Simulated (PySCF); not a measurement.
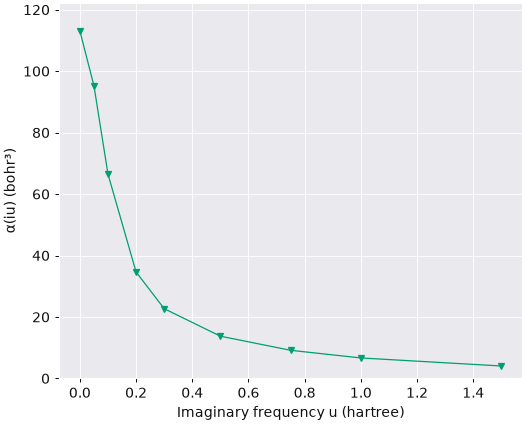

Dipole polarisability at imaginary frequency of Ra⁺ ([Rn] 7s). Coupled response at the PBE0 level; PySCF, ANO-RCC-VTZP, spin-free X2C-1e, unrestricted single determinants, no spin-orbit coupling.

What follows from the curve?

The static dipole polarisability is 113 bohr³; α(iu) falls to half of it near u = 0.12 hartree. The Casimir–Polder integral gives C₆ = 1290 hartree bohr⁶ for two such species.

Limits of the model: basis without added diffuse functions.
